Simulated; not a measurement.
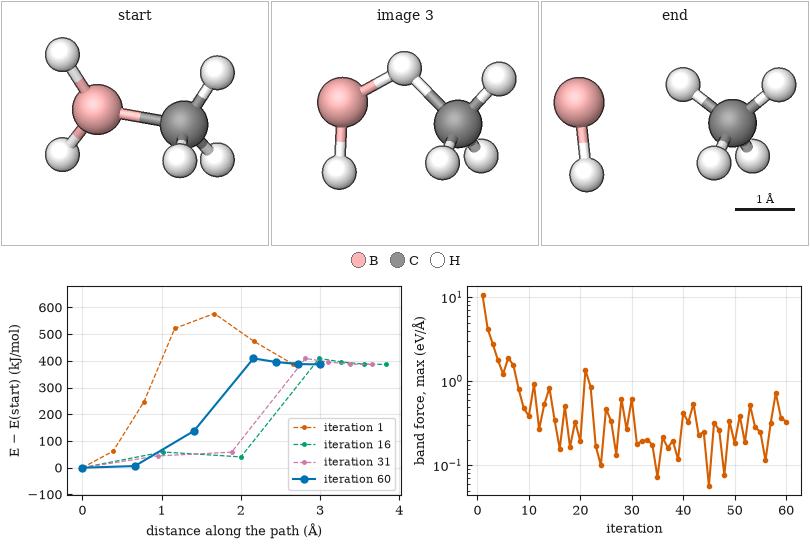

A search for the minimum-energy path of CH5B by the nudged elastic band. Images are numbered from 0 (start) to 6 (end). The plot follows the band through its iterations. Style: ball-and-stick. Shown at a tilt.

All numbers below come from RKS r2SCAN-D4/6-31G* in the program.

The input:
```yaml
crystal:
  periodic: [false, false, false]
  atoms:
    - { symbol: B, position_ang: [0.442543, -0.014784, 0.040743] }
    - { symbol: C, position_ang: [0.809219, -0.067614, 1.55213] }
    - { symbol: H, position_ang: [-0.002928, -0.37961, 2.218659] }
    - { symbol: H, position_ang: [1.727538, -0.61613, 1.791153] }
    - { symbol: H, position_ang: [1.017707, 0.990111, 1.809758] }
    - { symbol: H, position_ang: [1.294382, -0.092789, -0.803941] }
    - { symbol: H, position_ang: [-0.689961, 0.180816, -0.313202] }
basis:
  gaussian: { orbitals: "6-31G*" }
hamiltonian:
  xc: r2scan
  dispersion: d4
neb:
  order_check: false
  images: 5
  f_tol: 0.05
  max_iterations: 60
  final_atoms:
    - { symbol: B, position_ang: [0.01190407, -0.01348646, -1.06679715] }
    - { symbol: C, position_ang: [1.08621483, -0.0992296, 1.56260725] }
    - { symbol: H, position_ang: [0.22118632, -0.61720141, 1.98379265] }
    - { symbol: H, position_ang: [2.00881781, -0.46746088, 2.02013705] }
    - { symbol: H, position_ang: [0.98973381, 0.97814394, 1.71709641] }
    - { symbol: H, position_ang: [1.16378954, -0.3201004, 0.47251184] }
    - { symbol: H, position_ang: [-0.88314639, 0.5393348, -0.39404804] }
  initial_path:
    images:
      - { positions_ang: [[0.442543, -0.014784, 0.040743], [0.809219, -0.067614, 1.55213], [-0.002928, -0.37961, 2.218659], [1.727538, -0.61613, 1.791153], [1.017707, 0.990111, 1.809758], [1.294382, -0.092789, -0.803941], [-0.689961, 0.180816, -0.313202]] }
      - { positions_ang: [[0.29641706, -0.00556321, 0.02618338], [0.89192167, -0.04772132, 1.52032023], [0.01602162, -0.35760682, 2.08569647], [1.75778743, -0.65333494, 1.80212497], [1.11002267, 0.99582685, 1.81907282], [1.32748976, -0.06065672, -0.54843495], [-0.80116021, 0.12905615, -0.40966293]] }
      - { positions_ang: [[0.15029111, 0.00365759, 0.01162376], [0.97462434, -0.02782864, 1.48851047], [0.03497124, -0.33560364, 1.95273394], [1.78803687, -0.69053988, 1.81309693], [1.20233834, 1.0015427, 1.82838764], [1.36059751, -0.02852443, -0.29292889], [-0.91235942, 0.0772963, -0.50612386]] }
      - { positions_ang: [[0.00416517, 0.01287838, -0.00293586], [1.05732702, -0.00793596, 1.4567007], [0.05392086, -0.31360046, 1.81977142], [1.8182863, -0.72774482, 1.8240689], [1.29465402, 1.00725855, 1.83770247], [1.39370527, 0.00360785, -0.03742284], [-1.02355863, 0.02553645, -0.60258478]] }
      - { positions_ang: [[0.0067448, 0.0040901, -0.35755629], [1.06695629, -0.03836717, 1.49200288], [0.10967601, -0.41480078, 1.87444516], [1.88179681, -0.6409835, 1.88942495], [1.19301395, 0.99755368, 1.79750045], [1.31706669, -0.1042949, 0.13255539], [-0.97675455, 0.19680257, -0.53307254]] }
      - { positions_ang: [[0.00932444, -0.00469818, -0.71217672], [1.07658556, -0.06879838, 1.52730507], [0.16543116, -0.51600109, 1.92911891], [1.94530731, -0.55422219, 1.954781], [1.09137388, 0.98784881, 1.75729843], [1.24042812, -0.21219765, 0.30253361], [-0.92995047, 0.36806869, -0.46356029]] }
      - { positions_ang: [[0.01190407, -0.01348646, -1.06679715], [1.08621483, -0.0992296, 1.56260725], [0.22118632, -0.61720141, 1.98379265], [2.00881781, -0.46746088, 2.02013705], [0.98973381, 0.97814394, 1.71709641], [1.16378954, -0.3201004, 0.47251184], [-0.88314639, 0.5393348, -0.39404804]] }
```

Launched with:
```bash
dft run input.yaml --threads 1 --pin off --max-ram 2048MiB --backend cpu --events-out ev --progress --plain --runs-dir out
```

Did the band converge, and can the barrier be trusted?

Answer. The result isn't final. The band hadn't converged when the run stopped after 60 iterations. The largest component of the band force went from 11 to 0.33 eV/Å. The barrier read from it is provisional, though the highest image hardly moved in the last two iterations. The first iteration put the highest image at 577.2 kJ/mol. The highest point, image 3, lies 409.1 kJ/mol above the start and 22.5 kJ/mol above the end; the end is at +386.6 kJ/mol relative to the start.

Cost: the r2SCAN-D4/6-31G* path search behind this (7 atoms in its input) lasted 5.1 min of wall time on one thread of Arm Neoverse V2, with a peak memory of 0.094 GiB. The host was shared with other jobs. The program was a development build.
